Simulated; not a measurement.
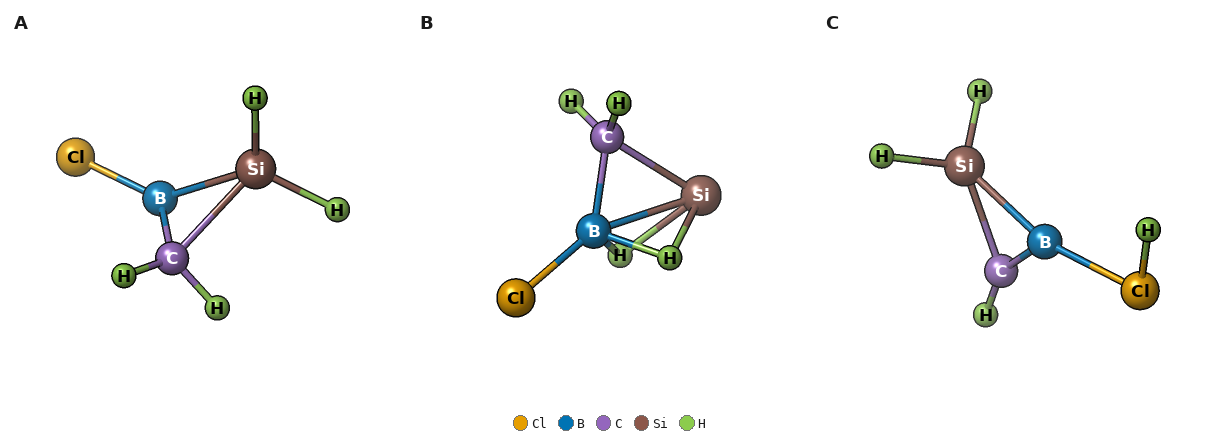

3 stationary structures of one formula. Geometries: PBE-D4/def2-SVP. Electronic energies: PBE-D4/def2-SVP, without zero-point energy. No frequency run is at hand to confirm each as a minimum. Each is one conformer, not always the lowest.

**Which is lowest in energy, and by how much?**

B is lowest (Cs); A lies 0.243 eV above it (C1), C lies 3.138 eV above it (Cs).

Cost: 3 timed runs behind this (inputs of 8 atoms) took 12 to 39 s of wall time each, on 2 threads of Arm Neoverse V1. The hosts were shared with other jobs. The program was a development build.
